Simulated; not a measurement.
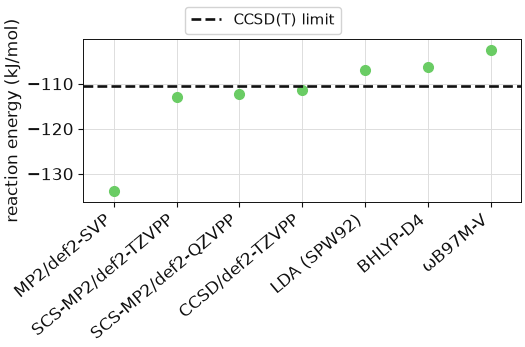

Electronic reaction energy of Ga₂H₄O ([OH][GaH][GaH2]) + CH₅AsO (CO[AsH2]) → GaAsH₄ ([GaH2][AsH2]) + CH₅GaO₂ (C[O][GaH][OH]) (SMILES in brackets) at several levels (functionals in def2-TZVPP unless a basis is named), isolated molecules at PBE0-D4 triple-zeta geometries, minima by their frequencies, no zero-point or thermal terms. The line is frozen-core CCSD(T) at the basis limit (MP2 extrapolated from triple and quadruple zeta, plus CCSD(T) less MP2 in a smaller set). The distance of MP2/def2-SVP, SCS-MP2/def2-TZVPP, SCS-MP2/def2-QZVPP and CCSD/def2-TZVPP to the limit includes basis error.

Q: What do zero-point energy and temperature add?

A: Zero-point change −1.1 kJ/mol; at 298.15 K and 1 bar the CCSD(T) limit plus thermal terms gives an enthalpy of reaction of −110.8 and a free energy of −112.2 kJ/mol (harmonic PBE0-D4 modes, ideal gas).

Q: Which level comes closest to the line (CCSD(T) limit), and which misses most?

A: Closest CCSD/def2-TZVPP (−111.4 kJ/mol), against −110.6 kJ/mol; farthest MP2/def2-SVP (−133.8 kJ/mol).

Caveats: no scalar relativity up to krypton; outer-core shells are correlated without core-valence functions, which makes the correlated values less sure; one conformer of each flexible molecule.
